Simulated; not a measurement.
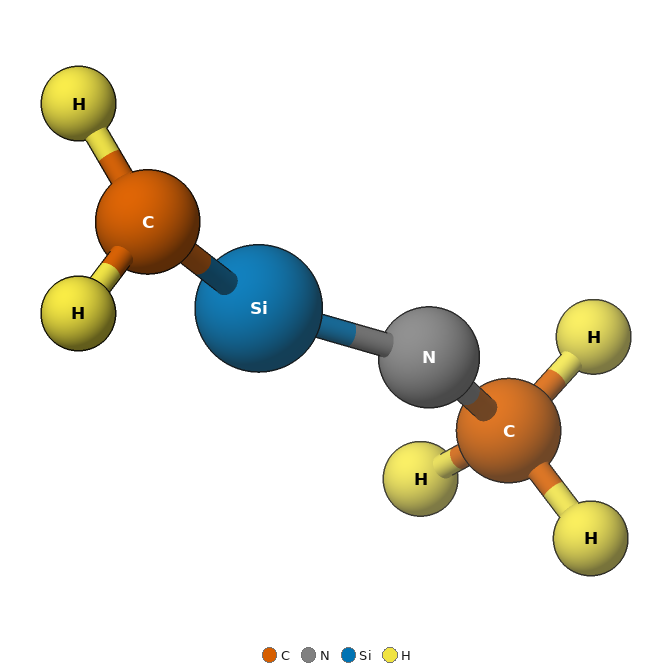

The picture comes from a calculation with the program.

A ball-and-stick model of a molecule.

> Which formula does it have?

C2H5NSi, 9 atoms: 2 carbon, 5 hydrogen, 1 nitrogen and 1 silicon.

> Give the symmetry (Schoenflies symbol).

Cs.

> How many bonds of each kind are drawn?

5 C–H, 1 C–N, 1 C–Si, 1 N–Si. Sticks follow a distance rule.

> How many atoms are distinct by symmetry?

7: 1 C, 1 C, 1 N, 1 Si, 2 H, 2 H, 1 H.

Timing: the run behind this (9 atoms in its input) took 16 s (wall time) on 2 threads of Arm Neoverse V1. The host was shared, and the program was a development build.
